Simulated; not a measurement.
CH4MgO (SMILES [CH3][Mg][OH])

Input file:

```
crystal:
  periodic: [false, false, false]
  atoms:
    - {symbol: C, position_ang: [-1.108909, 0.683633, -0.332942]}
    - {symbol: Mg, position_ang: [0.601306, -0.377118, 0.165441]}
    - {symbol: O, position_ang: [2.057084, -1.279543, 0.586870]}
    - {symbol: H, position_ang: [-1.916457, 0.018295, -0.652860]}
    - {symbol: H, position_ang: [-0.923011, 1.385667, -1.151308]}
    - {symbol: H, position_ang: [-1.483645, 1.264927, 0.514904]}
    - {symbol: H, position_ang: [2.834833, -1.763860, 0.824195]}
basis:
  gaussian: {orbitals: def2-TZVPP}
hamiltonian: {xc: pbe0, dispersion: d4}
output: {orbitals: {seedname: orbitals}}
```

Command:

```sh
dft run in.yaml --threads 4 --pin off --events-out ev --progress --plain --max-ram 10444MiB
```

Geometry: PBE0-D4/def2-TZVP.

Computed with RKS PBE0-D4/def2-TZVPP.

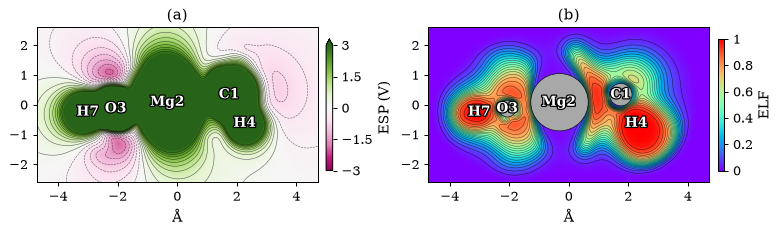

Figure 1. (a) electrostatic potential; (b) electron localisation function on the plane of atoms Mg2, C1 and H4. Grey discs cover the atomic cores in the ELF map.

What does the map show?

Answer.
- The plane passes through C, Mg, O and H nuclei.
- Mg–O (1.76 Å): the ELF peaks at about 0.80 in the valence shell of O, 0.6 Å from its nucleus, and is about 0.15 at the midpoint (an ionic contact with no shared pair).
- C–Mg (2.07 Å): the ELF peaks at about 0.95 in the valence shell of C, 0.8 Å from its nucleus, and is about 0.75 at the midpoint.
- O–H (0.95 Å): the ELF climbs to about 1 towards the hydrogen, as it does in any bond to H; a covalent bond by its length.
- C–H (1.09 Å): the ELF climbs to about 1 towards the hydrogen: a covalent bond by its length.
- In this plane, outside the dense part of the molecule, the potential is most negative (−1.9 V) near O3.

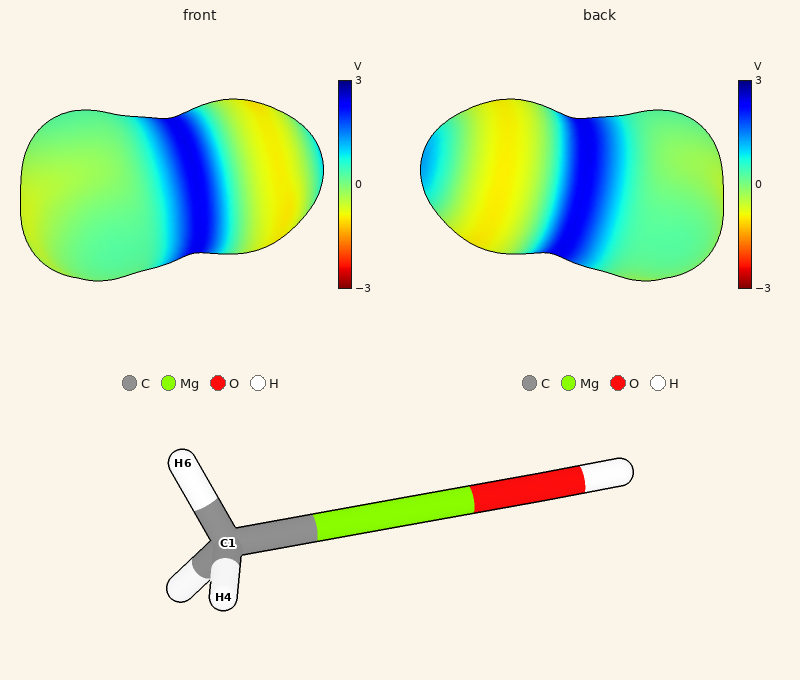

Figure 2. The electrostatic potential painted on the density surface at 0.001 e/bohr³, seen from the front and from behind; red is negative and blue positive. The bare structure is drawn below in the same view.

Which sites attract a positive test charge, and which a negative one?

Answer. A positive charge is drawn to the negative regions and a negative charge to the positive ones. The most negative region (about −0.9 V) lies over O3, the most positive (about +2.4 V) over Mg2.

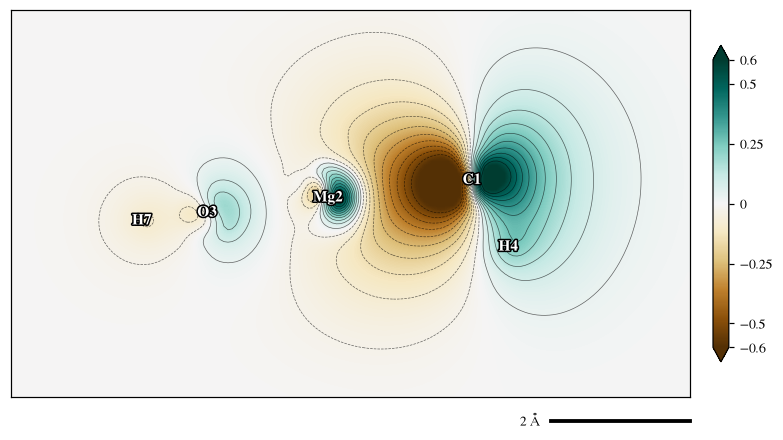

Figure 3. The HOMO on the plane of atoms Mg2, C1 and H4 (values in Å⁻³ᐟ²; the overall sign is arbitrary).

Describe this orbital and give its energy.

Answer. It lies mainly on C1 (about 55 %) and Mg2 (about 25 %). Its energy is −7.26 eV.

Time and hardware: the PBE0-D4/def2-TZVPP single point behind this (7 atoms in its input) took 0.7 s of wall time on 4 threads of Arm Neoverse V2. The host was shared with other jobs. The program was a development build.
